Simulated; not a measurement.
# Electrostatic potential of WGe₂N₄ bilayer

WGe₂N₄ bilayer between vacuum on both sides (PBE-D3(BJ), 18 × 18 k-points in the plane). The curve is the electrostatic potential energy of an electron, averaged over planes parallel to the surface; zero is the valence edge.

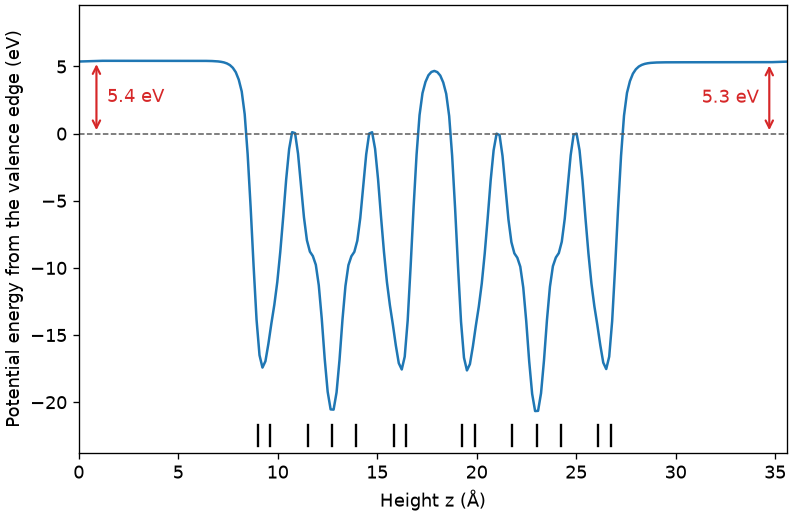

Away from the layers the potential is flat, and its height above the valence edge is the ionisation energy: 5.3 eV on the upper face and 5.4 eV on the lower one. The difference of 0.1 eV is the step that the slab's dipole makes between its two sides. The ticks at the foot mark the 14 atomic layers, 17.7 Å from the first to the last. Near the atoms the curve depends on how their cores are smoothed; only its flat parts count here. PBE puts the valence edge too high as a rule, so measured ionisation energies tend to be larger. The sheet is a model: the run doesn't tell whether it can be made.

Values given without a source come from calculations.

Run time: 28 s on 8 threads of Intel Xeon Platinum 8581C at 2.10GHz (Emerald Rapids), shared host (SCF, bands and DOS, PBE-D3(BJ), Ge2WN4, 14 atoms, k-mesh 18×18×1, cutoff 420 eV).
